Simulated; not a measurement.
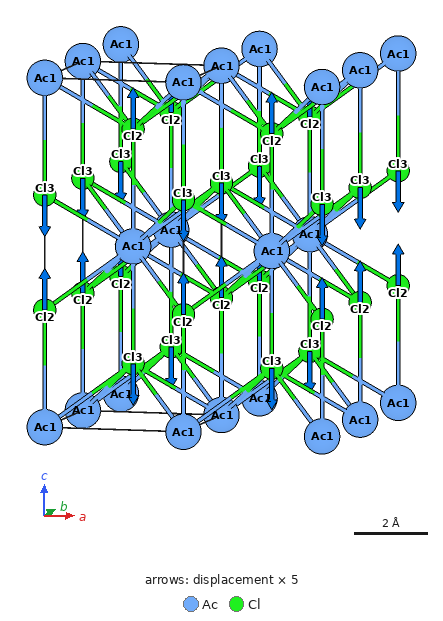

A relaxation of crystalline AcCl$_{2}$ (built on the MoSi2 type) (coarse preliminary run). The starting structure is drawn; blue arrows show the displacements (the part carried along by the change of the cell is left out), magnified 5 times.

Style: ball-and-stick. Shown: the conventional cell (2 times the calculation's cell), repeated 2 × 2 × 1 with one cell outlined, slightly off an axis. Lengths and directions refer to the drawn axes.

Level of theory: DFT PBEsol, scalar-relativistic, plane waves, PAW. Settings: plane-wave cutoff 600 eV; k-point mesh 6 × 6 × 6; occupations gaussian; smearing width 0.05 eV; no spin polarisation; cell relaxed at fixed volume; force threshold 0.04 eV/Å; at most 40 steps.

Which element moves most?

Answer. Chlorine: up to 0.24 Å, against 0.00 Å for actinium.

Describe the change and its energy.

Answer. Over 6 accepted moves (7 points after the start) the energy falls by 38.8 meV per atom. The largest force component goes from 0.52 to 0.0084 eV/Å. The pressure goes from −3.97 to −0.21 GPa. The SCF was repeated once at an unchanged geometry on a basis and grid sized afresh for the cell, which shifted the energy by 0.1 meV per atom at most. The largest moves relative to the cell, 0.24 Å, are those of Cl2 and Cl3. Cl2 goes along +c. Ac stays in place. The drawn cell changes at constant volume: a = b 3.980 → 3.730 Å (−6.3 %), c 9.741 → 11.090 Å (+13.9 %). Near-neighbour distances that change, for instance: Ac1–Cl2 3.266 → 3.955 Å, Ac1–Cl2 (another image) 3.239 → 3.079 Å. Among the angles between lasting bonds that change: Ac1–Cl2–Ac1 120.6° → 117.8°. The space group stays I4/mmm (No. 139).

Limits of the set-up: an odd number of electrons was run without spin polarisation, which fails if the electron would localise.

Time and hardware: the PBEsol fixed-volume relaxation behind this (3 atoms in its input) took 42 s on 4 threads (processor not recorded). The program was a development build.
